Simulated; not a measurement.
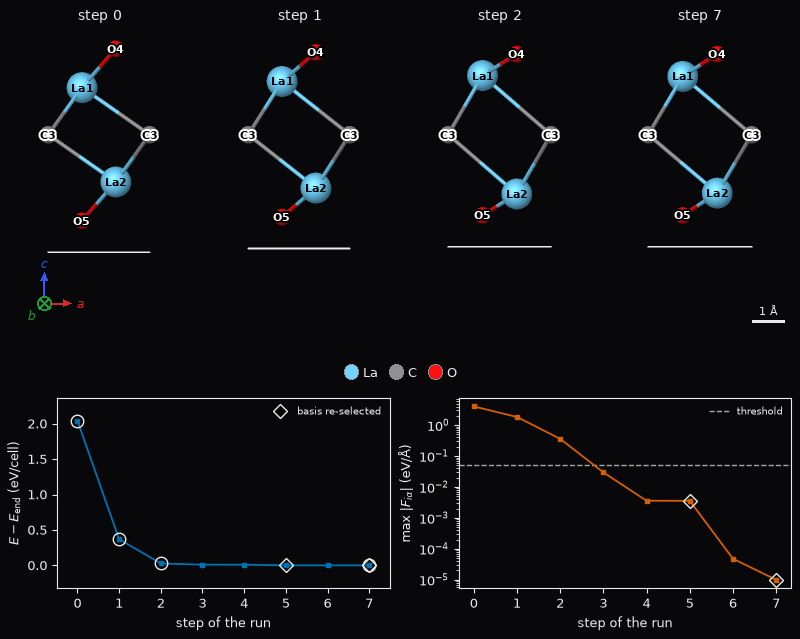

Frames of a relaxation of a slab of composition La2CO2 (coarse preliminary run), marked on the history of the run. The picture is a ball-and-stick view of the 1 × 2 repeat of the cell, outlined in the plane, without the vacuum, seen along the b axis.

Theory: DFT PBE+D3(BJ), scalar-relativistic, plane waves, PAW.

Input file:
```yaml
crystal:
  lattice:
    - [3.72466, 0.0, 0.0]
    - [-1.86233, 3.2256501805, 0.0]
    - [0.0, 0.0, 34.0]
  atoms:
    - { symbol: La, position: [0.3333333333, 0.6666666667, 0.5441741301] }
    - { symbol: La, position: [0.6666666667, 0.3333333333, 0.4558258699] }
    - { symbol: C, position: [0.0, 0.0, 0.5] }
    - { symbol: O, position: [0.6666666667, 0.3333333333, 0.5806016963] }
    - { symbol: O, position: [0.3333333333, 0.6666666667, 0.4193983037] }
  periodic: [true, true, false]
basis:
  ecutwfc: 420
kpoints:
  mp_grid: { grid: [6, 6, 1] }
hamiltonian:
  xc: pbe
  dispersion: d3bj
scf:
  occupations: { method: gaussian, width: 0.1 }
output:
  forces: true
  stress: true
  eigenvalues: true
relax:
  adjacent_minimum: "off"
  f_tol: 0.05
  max_steps: 80
  cell: { stress_2d_tol: 0.02 }
```

Run as
```bash
dft run input.yaml --threads 2 --pin off --max-ram 4096MiB --backend cpu --events-out ev --progress --plain --runs-dir out
```

What happens along the run?

The largest moves relative to the cell and the layer's centre, 0.36 Å, are those of La1 and La2. La1 goes along the normal (+c). Largest moves by element: La 0.36 Å, O 0.17 Å. C stays in place. In the plane the drawn cell goes a 3.725 → 3.802 Å (+2.1 %), b 7.449 → 7.604 Å (+2.1 %). Among the contacts that change: La1–C3 2.623 → 2.876 Å, La1–O4 2.482 → 2.307 Å. Among the angles between lasting bonds that change: C3–La2–O5 175.0° → 157.7°, O5–La2–O5 97.3° → 111.0°, La2–O5–La2 97.3° → 111.0°. After 5 accepted moves (7 points after the start) the energy has fallen by 2.039 eV per cell of the calculation. The largest force component goes from 4 to under 0.0001 eV/Å. At 2 points the geometry stayed and the basis and grid were re-selected for the new cell (energy shift of 9.0 meV per cell of the calculation at most each time). From step 0 to 1: La atoms move most (0.19 Å), energy −1.672 eV per cell of the calculation. From step 1 to 2: La atoms move most (0.19 Å), energy −0.341 eV per cell of the calculation. From step 2 to 7: La atoms move most (0.03 Å), energy −27.0 meV per cell of the calculation.

The PBE+D3(BJ) cell relaxation behind this (5 atoms in its input) needed 26 s (wall time) on 2 threads of Intel Xeon 6975P-C (Granite Rapids), with a peak memory of 0.7 GiB. The host was shared, so the time is rough. The program was a development build.
